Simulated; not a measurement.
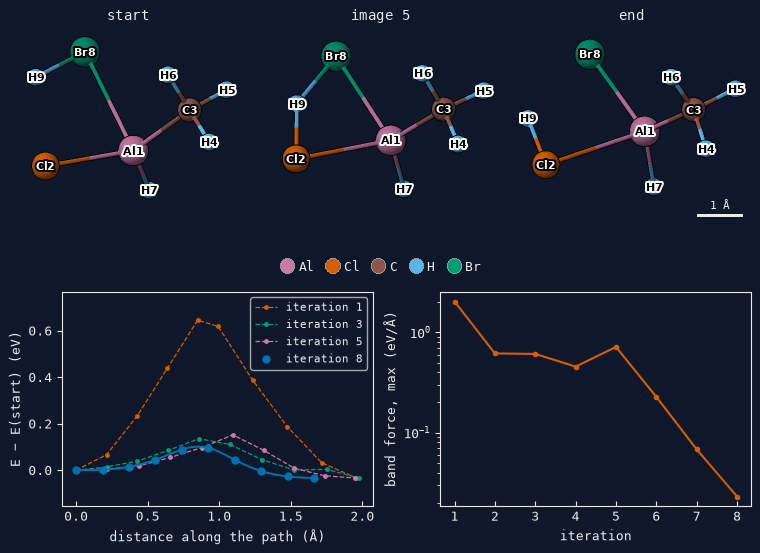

NEB run on CH5AlBrCl. Images are numbered from 0 (start) to 9 (end). The plot follows the band through its iterations. The picture is a ball-and-stick view, seen at a tilt.

The calculation used an electronic-structure code, RKS PBE0-D4/def2-SVP. Run with 8 movable images; no climbing image; force threshold 0.03 eV/Å; iteration limit 60; starting path through a guess of the saddle point.

**How did the profile develop, and is the result final?**

The run is converged, with reservations. The band converged in 8 iterations. The largest component of the band force went from 2 to 0.023 eV/Å. No image climbed, so unless symmetry puts the highest image on the saddle point, the true maximum along this path can be higher. The first iteration put the highest image at 0.646 eV. The highest point, image 5, lies 0.097 eV above the start and 0.130 eV above the end; the end is at −0.033 eV relative to the start.

Time and hardware: the PBE0-D4/def2-SVP path search behind this (9 atoms in its input) needed 3.5 min of wall time on 2 threads of Arm Neoverse V1, with a peak memory of 0.26 GiB. The host was shared, and the program was a development build.
